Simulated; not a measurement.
## Electronic structure of CH$_{6}$B$_{2}$Si in real space

The calculation's input:

```
crystal:
  periodic: [false, false, false]
  atoms:
    - {symbol: B, position_ang: [-1.121721, 0.395297, -0.830770]}
    - {symbol: Si, position_ang: [0.768549, 0.566984, -0.927239]}
    - {symbol: B, position_ang: [-0.429771, -0.509527, 0.421755]}
    - {symbol: C, position_ang: [0.986601, 0.065374, 0.859457]}
    - {symbol: H, position_ang: [-2.120675, 0.457188, -1.462340]}
    - {symbol: H, position_ang: [-1.367802, 0.487335, 0.465715]}
    - {symbol: H, position_ang: [1.547130, -0.182463, -1.955423]}
    - {symbol: H, position_ang: [-0.915092, -1.547627, 0.756140]}
    - {symbol: H, position_ang: [0.993957, 0.891903, 1.564180]}
    - {symbol: H, position_ang: [1.741926, -0.675565, 1.111426]}
basis:
  gaussian: {orbitals: def2-TZVPP}
hamiltonian: {xc: pbe0, dispersion: d4}
output: {orbitals: {seedname: orbitals}}
```

Launched as:

```sh
dft run in.yaml --threads 2 --pin off --events-out ev --progress --plain --max-ram 4352MiB
```

Geometry: PBE0-D4/def2-TZVP.

These are results of RKS PBE0-D4/def2-TZVPP, not measurements.

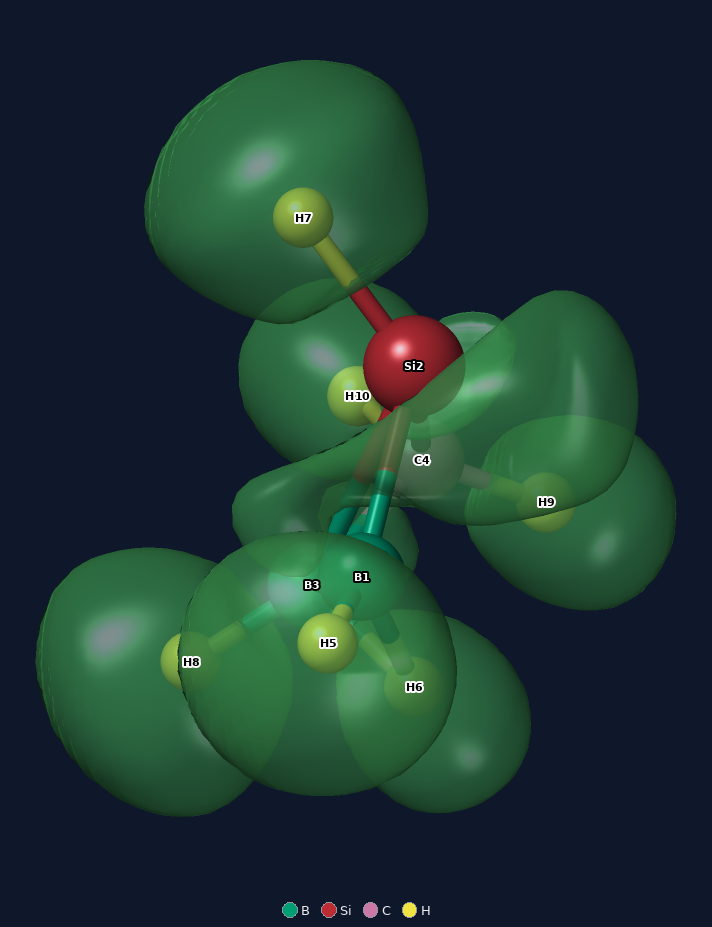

Figure 1. Isosurface of the electron localisation function at 0.85 (green), seen at an oblique angle. Core shells and regions of very low density are left out.

> What do the ELF domains correspond to?

The surface consists of one region between bonded B–C atoms (shared pairs), one region between bonded C–Si atoms (shared pairs), six regions around hydrogen nuclei and one joined region spread over several atoms (B, Si), in which their bonds and any lone pairs are merged.


C–B (1.59 Å): the ELF peaks at about 0.95 between the atoms: localised, covalent bonding. B–B (1.69 Å): the ELF peaks at about 0.80 between the atoms; a shared electron pair.

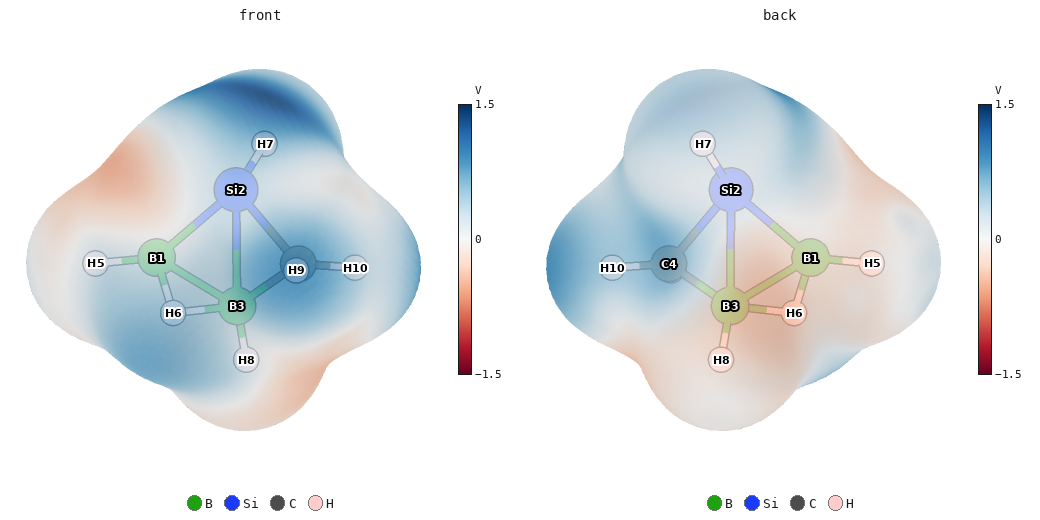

Figure 2. The molecular electrostatic potential painted on the density surface at 0.002 e/bohr³, seen from the front and from behind; red is negative and blue positive.

> Where is the surface potential most negative and most positive?

The most negative region (about −0.5 V) lies over H5, the most positive (about +1.3 V) over Si2.

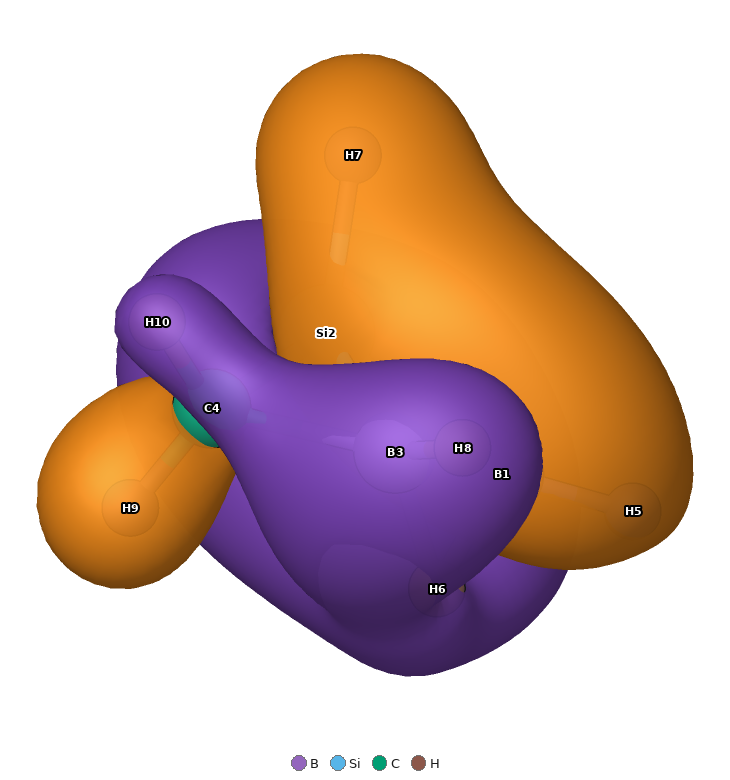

Figure 3. The HOMO at ±0.06 Å⁻³ᐟ² (orange and purple are the two phases), seen at an oblique angle.

> Describe this orbital and give its energy.

By Hirshfeld shares it lies mainly on Si2 (about 40 %), B1 (about 25 %) and B3 (about 15 %). Its energy is −6.94 eV.

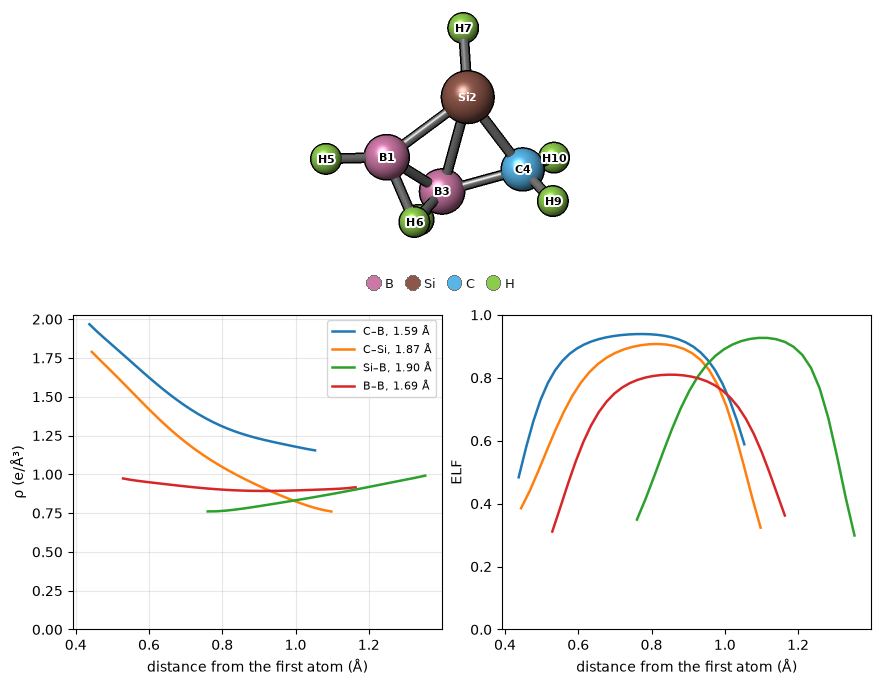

Figure 4. Electron density and ELF along straight lines between neighbouring atoms. The curves leave out the atomic cores. The structure is drawn too.

> Compare the contacts.

C–B (1.59 Å): ρ at the midpoint is about 1.3 e/Å³; the ELF peaks at about 0.95 between the atoms: a shared electron pair.
C–Si (1.87 Å): ρ at the midpoint is about 0.89 e/Å³; the ELF peaks at about 0.90 between the atoms; a covalent bond.
Si–B (1.90 Å): ρ at the midpoint is about 0.81 e/Å³; the ELF peaks at about 0.95 between the atoms: a shared electron pair.
B–B (1.69 Å): the density is about 0.9 e/Å³ at the midpoint; the ELF peaks at about 0.80 between the atoms, as expected for a shared electron pair.

Run time: the PBE0-D4/def2-TZVPP single point behind this (10 atoms in its input) took 3 s of wall time on 2 threads of AMD EPYC 7B13. The host was shared, so the time is rough. The program was a development build.
